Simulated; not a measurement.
**Dielectric response of MgSe (001) films**

Wanted: ε of rocksalt MgSe (001) by finite fields on slabs, and the band edges against the vacuum where run.

Method: plane-wave DFT, PBEsol, built-in PAW.

### Step 1. The structure

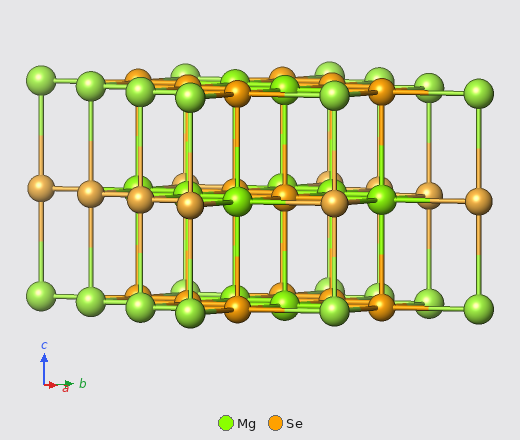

The starting structure, seen from the side, with the c axis up (magnesium green, selenium orange). 2×1×1 cells are drawn. Some periodic images of atoms are drawn too.

The cell holds 6 atoms: 3 Mg and 3 Se. Its edges and angles: a = 3.861 Å, b = 3.861 Å, c = 23.460 Å, α = 90.0°, β = 90.0°, γ = 90.0°. It derives from MgSe (rocksalt MgSe). Vacuum lies along c.

### Step 2. Relaxation, 6 atoms, units 3

The structure is relaxed first, because levels and dipoles at a surface follow the positions of the outer atoms.

input.yaml

```yaml
crystal:
  lattice:
    - [3.86080303, 0.0, 0.0]
    - [0.0, 3.86080303, 0.0]
    - [0.0, 0.0, 23.46]
  atoms:
    - { symbol: Mg, position: [0.5, 0.5, 0.3836317136] }
    - { symbol: Se, position: [0.0, 0.0, 0.3836317136] }
    - { symbol: Mg, position: [0.0, 0.0, 0.5] }
    - { symbol: Se, position: [0.5, 0.5, 0.5] }
    - { symbol: Mg, position: [0.5, 0.5, 0.6163682864] }
    - { symbol: Se, position: [0.0, 0.0, 0.6163682864] }
kpoints:
  mp_grid: { grid: [8, 8, 1] }
hamiltonian:
  xc: pbesol
scf:
  occupations: { method: fixed }
  convergence: { dr2_threshold: 1.0e-09 }
efield:
  axis: 3
  dipole_correction: true
  ramp_position: 0.97
  ramp_width: 0.06
relax:
  f_tol: 0.003
  max_steps: 100
output:
  eigenvalues: true
  write_potential: true
  write_density: true
  volumetric_format: npy
```

The run is started by

```console
> dft run input.yaml --threads 4 --pin off --max-ram 12288MiB --backend cpu --events-out ev --progress --plain --runs-dir out
```

Numbers of over 12 decimals in the logs are rounded to 6 here.

Log:

```text
Engine: dft, aarch64-unknown-linux-gnu
Pseudopotentials: kind: paw
Pseudopotential: Mg, paw, valence charge 10, recommended cutoff 420 eV (normal), Mg.paw
Pseudopotential: Se, paw, valence charge 16, recommended cutoff 420 eV (normal), Se.paw
Functional definition: PBEsol
  exchange = pbesol_x
  correlation = pbesol_c
Crystal: 6 atoms, lattice volume = 349.690 Å³
Basis set: ecut = 420 eV, 6895 PW (Γ), exchange–correlation on 54×54×320 points (8 copies of the dense FFT grid, shifted against one another)
Bands: 47, of which v1, the nominal top of the filled ones, is band 39 counted from 1 (38 counted from 0)
Symmetry: 8 space group operations
k-points: 15 of 64
Non-local potential: Mg, projectors of the file, l = 0: 3, l = 1: 2, l = 2: 1
Non-local potential: Se, projectors of the file, l = 0: 2, l = 1: 2, l = 2: 3, l = 3: 1
PAW form: soft (Blöchl's): semilocal exchange-correlation on the pseudo side does not see the compensation charge
PAW frozen core: Mg, regenerated for the run's functional, and the local potential with it (the file was generated under x = pbe(κ = 0.804, μ = 0.219515), c = pbe(β = 0.066725))
PAW frozen core: Se, regenerated for the run's functional, and the local potential with it (the file was generated under x = pbe(κ = 0.804, μ = 0.219515), c = pbe(β = 0.066725))
PAW one-centre angular grid: Mg, 110 points (default); XC on 64 Gauss nodes
PAW one-centre angular grid: Se, 590 points (default); XC on 64 Gauss nodes
Initial density: superposition of atomic densities (neutral atoms: chi_scale 0, normalization atom), corrected by the library's trained network
Initial wavefunctions: pseudopotential atomic-orbital guess
Functional: x = pbesol(κ = 0.804, μ = 0.123457), c = pbesol(β = 0.046)
SCF iter   1: F=—  HF=-22015.451241 eV  |F-HF|=—  |Δ(HF+E_count)|=         —  Δρ=1.53e-3  dr2=1.88e-2  ethr=1.77e-3  p=0.000 e·Å  D=6.08e-14 V/Å  ΔV_dip=-0.00 eV  dr2_dipole=3.95e-9  V_vac-E_F(+/−)=4.92/4.92 eV  ⟨swp⟩=5.5  Hψ=2309  notcnv=0  defer=87
efield: sawtooth ramp at fractional position 0.9700 (set: `efield.ramp_position`, or a place that a band, a saddle search or an elastic batch's reference lends), width 0.0600; the density the first Hamiltonian is built on has a dipole p = 0.000 e·Å; the dipole correction subtracts the counter field D = 6.08e-14 V/Å, which shifts the + side's vacuum level by -0.00 eV against the − side's; the planar-averaged density in the ramp window peaks in size at 1.2e-5 e/Å³
preconditioner: auto → Resta (q_TF=auto, 2.125 Å⁻¹)  ε∞=2.1  [insulator: Δε(μ)=1.628 eV  Ē_g=9.385 eV  n_scr=58 (ndim 8)  ℏωp=9.7 eV  f_vac=0.609  ε∞_Penn≈2.1  vacuum switching on, ρ_ref=6.4e-3 e/Å³]
SCF iter   2: F=—  HF=-22015.446717 eV  |F-HF|=—  |Δ(HF+E_count)|=   4.52e-3  Δρ=7.14e-4  dr2=1.68e-3  ethr=2.40e-5  p=-0.000 e·Å  D=-1.67e-5 V/Å  ΔV_dip=0.00 eV  dr2_dipole=1.40e-8  V_vac-E_F(+/−)=4.85/4.85 eV  ⟨swp⟩=4.0  Hψ=1550  notcnv=0  defer=90
density mixer auto → msr1: gapped (density of states about μ 0.09 of a free-electron gas's, 58 screened modes)
SCF iter   3: F=—  HF=-22015.446996 eV  |F-HF|=—  |Δ(HF+E_count)|=   2.79e-4  Δρ=3.07e-4  dr2=3.27e-4  ethr=2.15e-6  p=0.000 e·Å  D=1.94e-5 V/Å  ΔV_dip=-0.00 eV  dr2_dipole=1.80e-8  V_vac-E_F(+/−)=4.87/4.87 eV  ⟨swp⟩=2.2  Hψ=856  notcnv=0  defer=90
SCF iter   4: F=—  HF=-22015.447161 eV  |F-HF|=—  |Δ(HF+E_count)|=   1.65e-4  Δρ=7.72e-5  dr2=2.74e-5  ethr=4.20e-7  p=-0.000 e·Å  D=-3.39e-5 V/Å  ΔV_dip=0.00 eV  dr2_dipole=5.00e-8  V_vac-E_F(+/−)=4.87/4.87 eV  ⟨swp⟩=2.1  Hψ=824  notcnv=0  defer=90
SCF iter   5: F=—  HF=-22015.447168 eV  |F-HF|=—  |Δ(HF+E_count)|=   6.71e-6  Δρ=2.09e-5  dr2=1.72e-6  ethr=3.52e-8  p=0.000 e·Å  D=3.98e-5 V/Å  ΔV_dip=-0.00 eV  dr2_dipole=6.96e-8  V_vac-E_F(+/−)=4.87/4.87 eV  ⟨swp⟩=2.0  Hψ=1054  notcnv=0  defer=84
SCF iter   6: F=—  HF=-22015.447056 eV  |F-HF|=—  |Δ(HF+E_count)|=   1.12e-4  Δρ=5.11e-6  dr2=3.19e-7  ethr=2.20e-9  p=-0.000 e·Å  D=-4.57e-5 V/Å  ΔV_dip=0.00 eV  dr2_dipole=9.17e-8  V_vac-E_F(+/−)=4.87/4.87 eV  ⟨swp⟩=2.1  Hψ=1139  notcnv=0  defer=80
SCF iter   7: F=—  HF=-22015.447056 eV  |F-HF|=—  |Δ(HF+E_count)|=   1.43e-7  Δρ=2.85e-6  dr2=1.62e-7  ethr=4.08e-10  p=0.000 e·Å  D=3.62e-5 V/Å  ΔV_dip=-0.00 eV  dr2_dipole=5.81e-8  V_vac-E_F(+/−)=4.87/4.88 eV  ⟨swp⟩=2.1  Hψ=801  notcnv=0  defer=80
SCF iter   8: F=—  HF=-22015.447056 eV  |F-HF|=—  |Δ(HF+E_count)|=   4.02e-8  Δρ=1.37e-6  dr2=2.07e-8  ethr=2.07e-10  p=0.000 e·Å  D=1.10e-5 V/Å  ΔV_dip=-0.00 eV  dr2_dipole=5.25e-9  V_vac-E_F(+/−)=4.87/4.88 eV  ⟨swp⟩=2.0  Hψ=759  notcnv=0  defer=80
SCF iter   9: F=—  HF=-22015.447056 eV  |F-HF|=—  |Δ(HF+E_count)|=   1.96e-8  Δρ=3.98e-7  dr2=2.13e-9  ethr=2.65e-11  p=0.000 e·Å  D=3.02e-6 V/Å  ΔV_dip=-0.00 eV  dr2_dipole=4.19e-10  V_vac-E_F(+/−)=4.87/4.88 eV  ⟨swp⟩=2.0  Hψ=829  notcnv=0  defer=80
iter 10 did not close the SCF: its close was put off until two iterations running show no level that it waits for move by more than its bar (scf_convergence_deferred on its scf_iter line)
SCF iter  10: F=-22015.447056 eV  HF=-22015.447056 eV  |F-HF|=1.86e-10  |Δ(HF+E_count)|=   3.05e-9  Δρ=1.32e-7  dr2=9.06e-11  ethr=1.28e-12  p=0.000 e·Å  D=3.31e-7 V/Å  ΔV_dip=-0.00 eV  dr2_dipole=5.52e-12  V_vac-E_F(+/−)=4.88/4.88 eV  ⟨swp⟩=21.9  Hψ=5212  notcnv=0
iter 11 did not close the SCF: its close was put off until two iterations running show no level that it waits for move by more than its bar (scf_convergence_deferred on its scf_iter line)
SCF iter  11: F=-22015.447056 eV  HF=-22015.447056 eV  |F-HF|=2.55e-11  |Δ(HF+E_count)|=  2.07e-10  Δρ=4.35e-8  dr2=6.62e-12  ethr=1.00e-12  p=0.000 e·Å  D=2.10e-8 V/Å  ΔV_dip=-0.00 eV  dr2_dipole=4.42e-14  V_vac-E_F(+/−)=4.88/4.88 eV  ⟨swp⟩=6.3  Hψ=3441  notcnv=0
iter 12 did not close the SCF: its close was put off until two iterations running show no level that it waits for move by more than its bar (scf_convergence_deferred on its scf_iter line)
SCF iter  12: F=-22015.447056 eV  HF=-22015.447056 eV  |F-HF|=3.64e-11  |Δ(HF+E_count)|=  6.18e-11  Δρ=7.61e-9  dr2=9.13e-13  ethr=1.00e-12  p=-0.000 e·Å  D=-5.08e-9 V/Å  ΔV_dip=0.00 eV  dr2_dipole=3.04e-16  V_vac-E_F(+/−)=4.88/4.88 eV  ⟨swp⟩=4.1  Hψ=2764  notcnv=0
SCF iter  13: F=-22015.447056 eV  HF=-22015.447056 eV  |F-HF|=3.27e-11  |Δ(HF+E_count)|=  4.00e-11  Δρ=4.45e-9  dr2=7.36e-14  ethr=1.00e-12  p=-0.000 e·Å  D=-4.02e-10 V/Å  ΔV_dip=0.00 eV  dr2_dipole=2.94e-17  V_vac-E_F(+/−)=4.88/4.88 eV  ⟨swp⟩=4.1  Hψ=2656  notcnv=0
[...]
SCF iter   4: F=—  HF=-22015.551867 eV  |F-HF|=—  |Δ(HF+E_count)|=   1.55e-4  Δρ=9.34e-5  dr2=3.46e-5  ethr=5.04e-7  p=-0.000 e·Å  D=-4.98e-8 V/Å  ΔV_dip=0.00 eV  dr2_dipole=9.12e-13  V_vac-E_F(+/−)=5.38/5.38 eV  ⟨swp⟩=2.0  Hψ=869  notcnv=0  defer=90  κ⁻¹=3.1e-4(r=3)
SCF iter   5: F=—  HF=-22015.551906 eV  |F-HF|=—  |Δ(HF+E_count)|=   3.93e-5  Δρ=3.36e-5  dr2=4.12e-6  ethr=4.43e-8  p=0.000 e·Å  D=3.40e-7 V/Å  ΔV_dip=-0.00 eV  dr2_dipole=1.67e-12  V_vac-E_F(+/−)=5.37/5.37 eV  ⟨swp⟩=2.0  Hψ=860  notcnv=0  defer=82  κ⁻¹=8.4e-5(r=4)
SCF iter   6: F=—  HF=-22015.551794 eV  |F-HF|=—  |Δ(HF+E_count)|=   1.12e-4  Δρ=7.98e-6  dr2=1.67e-7  ethr=5.28e-9  p=-0.000 e·Å  D=-8.10e-8 V/Å  ΔV_dip=0.00 eV  dr2_dipole=2.47e-12  V_vac-E_F(+/−)=5.37/5.37 eV  ⟨swp⟩=2.0  Hψ=873  notcnv=0  defer=77  κ⁻¹=1.5e-6(r=5)
SCF iter   7: F=—  HF=-22015.551795 eV  |F-HF|=—  |Δ(HF+E_count)|=   2.26e-7  Δρ=2.10e-6  dr2=1.38e-8  ethr=2.14e-10  p=0.000 e·Å  D=7.00e-7 V/Å  ΔV_dip=-0.00 eV  dr2_dipole=1.23e-11  V_vac-E_F(+/−)=5.37/5.37 eV  ⟨swp⟩=2.0  Hψ=1092  notcnv=0  defer=77  κ⁻¹=9.9e-8(r=6)
SCF iter   8: F=—  HF=-22015.551795 eV  |F-HF|=—  |Δ(HF+E_count)|=   8.52e-9  Δρ=5.30e-7  dr2=1.22e-9  ethr=1.77e-11  p=-0.000 e·Å  D=-5.36e-7 V/Å  ΔV_dip=0.00 eV  dr2_dipole=2.18e-11  V_vac-E_F(+/−)=5.37/5.37 eV  ⟨swp⟩=2.0  Hψ=1209  notcnv=0  defer=77  κ⁻¹=1.5e-8(r=7)
SCF iter   9: F=-22015.551795 eV  HF=-22015.551795 eV  |F-HF|=1.14e-9  |Δ(HF+E_count)|=   1.04e-9  Δρ=2.06e-7  dr2=1.60e-10  ethr=1.28e-12  p=0.000 e·Å  D=7.65e-7 V/Å  ΔV_dip=-0.00 eV  dr2_dipole=1.49e-11  V_vac-E_F(+/−)=5.37/5.37 eV  ⟨swp⟩=17.5  Hψ=4350  notcnv=0
SCF 3 converged in 9 iterations: F = -22015.551795 eV  dr2 = 1.60e-10
relax step   3: F+E_penalty+E_count = -22015.55179471 eV  Δ(F+E_penalty+E_count) = -3.444e-2 eV  max|allowed force component| = 3.205e-2 eV/Å  Δτ_max = 0.0624 Å  (9 SCF iters, accepted)
[...]
relax step   4: F+E_penalty+E_count = -22015.55229113 eV  Δ(F+E_penalty+E_count) = -4.964e-4 eV  max|allowed force component| = 5.414e-3 eV/Å  Δτ_max = 0.0137 Å  (10 SCF iters, accepted)
SCF iter   1: F=—  HF=-22015.552415 eV  |F-HF|=—  |Δ(HF+E_count)|=         —  Δρ=3.09e-5  dr2=2.10e-5  ethr=1.56e-7  p=-0.000 e·Å  D=-4.68e-7 V/Å  ΔV_dip=0.00 eV  dr2_dipole=9.57e-12  V_vac-E_F(+/−)=5.39/5.39 eV  ⟨swp⟩=2.0  Hψ=1121  notcnv=0  defer=90
efield: sawtooth ramp at fractional position 0.9700 (set: `efield.ramp_position`, or a place that a band, a saddle search or an elastic batch's reference lends), width 0.0600; the density the first Hamiltonian is built on has a dipole p = -0.000 e·Å; the dipole correction subtracts the counter field D = -4.68e-7 V/Å, which shifts the + side's vacuum level by +0.00 eV against the − side's; the planar-averaged density in the ramp window peaks in size at 1.6e-6 e/Å³
preconditioner: auto → Resta (q_TF=auto, 2.125 Å⁻¹)  ε∞=2.0  [insulator: Δε(μ)=1.849 eV  Ē_g=9.497 eV  n_scr=58 (ndim 8)  ℏωp=9.7 eV  f_vac=0.611  ε∞_Penn≈2.0  vacuum switching on, ρ_ref=6.5e-3 e/Å³]
SCF iter   2: F=—  HF=-22015.552414 eV  |F-HF|=—  |Δ(HF+E_count)|=   1.10e-6  Δρ=1.23e-5  dr2=9.08e-7  ethr=2.70e-8  p=0.000 e·Å  D=3.16e-7 V/Å  ΔV_dip=-0.00 eV  dr2_dipole=2.29e-12  V_vac-E_F(+/−)=5.38/5.38 eV  ⟨swp⟩=2.0  Hψ=904  notcnv=0  defer=41  κ⁻¹=1.0e0(r=1)
density mixer auto → broyden: gapped, where msr1 would fit the directions that read negative (density of states about μ 0.07 of a free-electron gas's, 58 screened modes)
SCF iter   3: F=—  HF=-22015.552300 eV  |F-HF|=—  |Δ(HF+E_count)|=   1.14e-4  Δρ=5.59e-6  dr2=9.63e-8  ethr=1.16e-9  p=-0.000 e·Å  D=-1.58e-8 V/Å  ΔV_dip=0.00 eV  dr2_dipole=2.26e-13  V_vac-E_F(+/−)=5.39/5.39 eV  ⟨swp⟩=2.0  Hψ=824  notcnv=0  defer=36  κ⁻¹=7.0e-3(r=2)
SCF iter   4: F=—  HF=-22015.552300 eV  |F-HF|=—  |Δ(HF+E_count)|=   9.03e-9  Δρ=1.40e-6  dr2=6.25e-9  ethr=1.23e-10  p=0.000 e·Å  D=1.48e-7 V/Å  ΔV_dip=-0.00 eV  dr2_dipole=3.54e-13  V_vac-E_F(+/−)=5.39/5.39 eV  ⟨swp⟩=2.4  Hψ=951  notcnv=0  defer=36  κ⁻¹=3.5e-4(r=3)
SCF iter   5: F=-22015.552300 eV  HF=-22015.552300 eV  |F-HF|=7.49e-10  |Δ(HF+E_count)|=   1.97e-9  Δρ=5.52e-7  dr2=7.76e-10  ethr=1.28e-12  p=-0.000 e·Å  D=-5.57e-8 V/Å  ΔV_dip=0.00 eV  dr2_dipole=7.59e-13  V_vac-E_F(+/−)=5.39/5.39 eV  ⟨swp⟩=12.5  Hψ=4239  notcnv=0
SCF 5 converged in 5 iterations: F = -22015.552300 eV  dr2 = 7.76e-10
relax step   5: F+E_penalty+E_count = -22015.55229953 eV  Δ(F+E_penalty+E_count) = -8.398e-6 eV  max|allowed force component| = 3.602e-4 eV/Å  Δτ_max = 0.0017 Å  (5 SCF iters, accepted)
WARN: The output density's exchange-correlation potential varies sharply where the density is thin. Do not read a vacuum level from v_tot or v_xc, or from such a field of the output density. On a cell that repeats whose density bears no net charge and no dipole along the vacuum's axis use v_es (v_loc + v_h of the components); under efield.dipole_correction with no amplitude use v_es + v_field, which holds any externa [...]
SCF converged after 5 iterations
Stability not checked: this state was not tested for a lower state beside it, because the mixer in use, unlike msr1, does not test its closes by its own steps (another_mixer; see scf.mixing.algorithm and scf.lower_state_search)
Free energy (F): -22015.552300 eV
Harris-Foulkes:  -22015.552300 eV  (|F-HF|=7.49e-10)
Internal energy: -22015.552300 eV  (E = F + TS)
E sigma→0 (E₀):  -22015.552300 eV
Fermi energy:    -0.897120 eV
Dipole field:    D = 0.000001 V/Å  (p = 0.000002 e·Å, saw-weighted, corrected)
Work function:   Φ+ = 5.3852 eV   Φ− = 5.3853 eV
Levels:          The Fermi level and band energies are counted from a zero that moves with the ramp; work functions are not
--- Per-component energies (eV) ---
  E_band       = -2753.551312
  E_kinetic    = 587.000019
  E_local      = -75798.290322  (includes V_loc(G=0)·N_el)
  E_nonlocal   = -1492.691414
  E_hartree    = 36893.041623
  E_xc         = -398.287327
  E_vxc        = -408.857825  (∫ρ·V_xc dr)
  E_paw        = -6447.001637  (= ΣΔE_a)
  E_vpaw       = 573.207055  (= ΣTr[D̂ρ^β])
  E_aug_tail   = -0.001805  (compensation charges beyond the density's cutoff)
  E_efield     = 0.000000  (sawtooth field / dipole correction)
  E_vefield    = 0.000000  (∫n·V_field dr)
  E_ewald      = 24637.476626
  E_core_change = 3.201938  (= ΣΔE_core)
  E_smearing   = -0.000000  (= −TS)
  E_closure    = 0.000000  (closes the sum)
  Σ components = -22015.552300   (vs F -22015.552300, Δ=0.00e0)
--- Forces (eV/Å), atoms counted from 1 ---
  atom   1  Mg     0.00000000     0.00000000     0.00035863
  atom   2  Se    -0.00000000     0.00000000    -0.00020821
  atom   3  Mg    -0.00000000     0.00000000     0.00000086
  atom   4  Se    -0.00000000     0.00000000     0.00000096
  atom   5  Mg    -0.00000000     0.00000000    -0.00036027
  atom   6  Se     0.00000000     0.00000000     0.00020754
  max |Σ_I F_I| component: 4.96e-7 eV/Å
--- Band table (eV; the first three rows and the last of 15) ---
  k-point 0: bands = [... 35 lower, -1.4400, -1.4400, -0.9390, -0.9390, 1.3000, 2.0794, 2.3842, 3.4906, ... 4 higher]
  k-point 1: bands = [... 35 lower, -1.5843, -1.3809, -1.1382, -0.9209, 1.9557, 2.5017, 2.5883, 4.1018, ... 4 higher]
  k-point 2: bands = [... 35 lower, -1.6820, -1.2303, -1.2284, -0.8971, 2.7558, 2.7598, 3.2649, 4.2901, ... 4 higher]
  k-point 14: bands = [... 35 lower, -2.9197, -2.9197, -2.1325, -1.5528, 0.9514, 1.9022, 2.5208, 3.8805, ... 4 higher]
--- Relaxed structure (5 steps of the walk, 5 accepted, 0 SCFs on fresh bases) ---
  F+E_penalty+E_count = -22015.55229953 eV   max|allowed force component| = 3.602e-4 eV/Å
  atoms:
    - { symbol: Mg, position: [0.5, 0.5, 0.388938] }
    - { symbol: Se, position: [0, 0.0, 0.380819] }
    - { symbol: Mg, position: [0, 0.0, 0.500000] }
    - { symbol: Se, position: [0.5, 0.5, 0.500000] }
    - { symbol: Mg, position: [0.5, 0.5, 0.611062] }
    - { symbol: Se, position: [0, 0.0, 0.619181] }
```

The job ended after 69 s (4 threads of Arm Neoverse N1, shared host; peak memory 0.77 GiB; 4.1 min of CPU time).

The steps of the relaxation:

| step | energy less that of the first step (eV) | largest force component (eV/Å) |
| --- | --- | --- |
| 1 | 0.0000 | 0.5770 |
| 2 | -0.0703 | 0.3801 |
| 3 | -0.1047 | 0.0320 |
| 4 | -0.1052 | 0.0054 |
| 5 | -0.1052 | 0.0004 |

The run keeps the 8 symmetry operations that it works with, so distortions that break them were not tested.

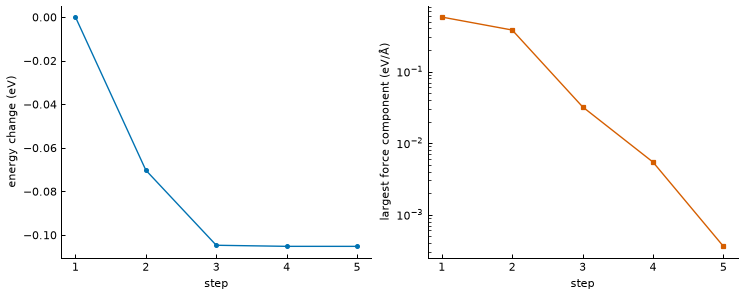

Energy and largest force along the relaxation.

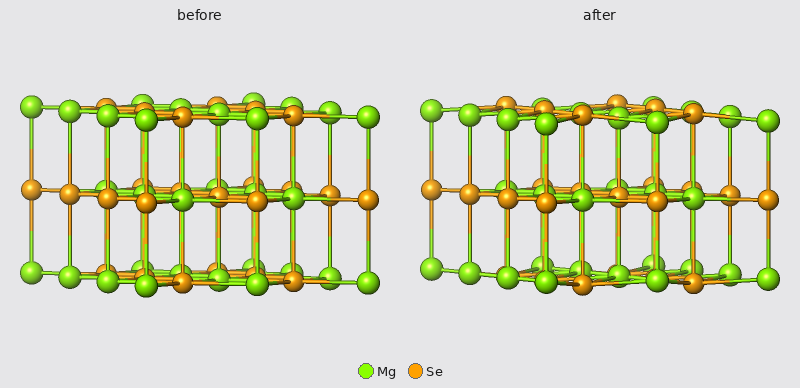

The structure before and after the relaxation, drawn at the same scale.

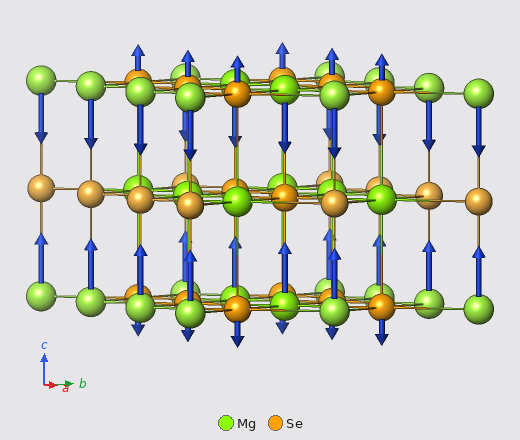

Displacements in the relaxation, exaggerated; the longest in the cell stands for 0.12 Å. 2×1×1 cells are drawn. Some periodic images of atoms are drawn too.

The atoms that moved most (Å):

| atom | dx | dy | dz | length |
| --- | --- | --- | --- | --- |
| Mg1 | 0.000 | 0.000 | 0.124 | 0.124 |
| Mg5 | 0.000 | 0.000 | -0.124 | 0.124 |
| Se2 | 0.000 | 0.000 | -0.066 | 0.066 |
| Se6 | 0.000 | 0.000 | 0.066 | 0.066 |

Final coordinates:

```cif
data_structure
_symmetry_space_group_name_H-M 'P 1'
_symmetry_Int_Tables_number 1
_cell_length_a 3.8608
_cell_length_b 3.8608
_cell_length_c 23.4600
_cell_angle_alpha 90.000
_cell_angle_beta 90.000
_cell_angle_gamma 90.000
_cell_volume 349.69
loop_
_atom_site_label
_atom_site_type_symbol
_atom_site_fract_x
_atom_site_fract_y
_atom_site_fract_z
_atom_site_occupancy
Mg1 Mg 0.50000 0.50000 0.38894 1
Se2 Se 0.00000 0.00000 0.38082 1
Mg3 Mg 0.00000 0.00000 0.50000 1
Se4 Se 0.50000 0.50000 0.50000 1
Mg5 Mg 0.50000 0.50000 0.61106 1
Se6 Se 0.00000 0.00000 0.61918 1
```

This step gave:

- gap on the k-mesh: 1.848 eV
- dipole along the normal: 1.60e-6 e·Å
- ionisation energy, upper face: 5.385 eV
- electron affinity, upper face: 3.537 eV

Running mean over 2.73 Å of the planar mean; the ramp of the sawtooth is left out. Electron's electrostatic potential energy less the highest filled level against z:

| z (Å) | electron's electrostatic potential energy less the highest filled level (eV) |
| --- | --- |
| 3 | 5.39 |
| 4 | 5.38 |
| 5 | 5.38 |
| 6 | 5.31 |
| 7 | 4.19 |
| 8 | -0.319 |
| 9 | -2.46 |
| 10 | -2.67 |
| 11 | -2.67 |
| 12 | -2.64 |
| 13 | -2.82 |
| 14 | -2.54 |
| 15 | -1.90 |
| 16 | 2.46 |
| 17 | 5.11 |
| 18 | 5.37 |
| 19 | 5.38 |
| 20 | 5.39 |

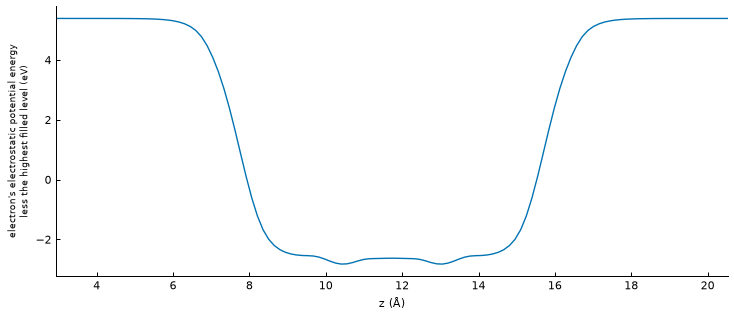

Electron's electrostatic potential energy less the highest filled level against z.

The relaxation took 5 steps and lowered the energy by 0.11 eV; the largest force on the free atoms ends at 3.6e-4 eV/Å.

The gap is 1.85 eV, with the valence edge 5.39 eV and the conduction edge 3.54 eV under the upper vacuum level.

(Continued in part 2 of 4.)

[Logs are printed without paths, hosts, clocks, repeated set-up lines and the standing remarks that a program may print on its own settings, such as how far it seeks lower states.]

[Hosts, paths, dates, database ids (printed as entryN), source tags and the programs' standing remarks are cut or masked in the printed files.]

[Maps of the electrostatic potential energy from the program leave out the sawtooth potential of an applied field or a dipole correction, so their vacuum need not be flat; planar profiles and work functions include it.]
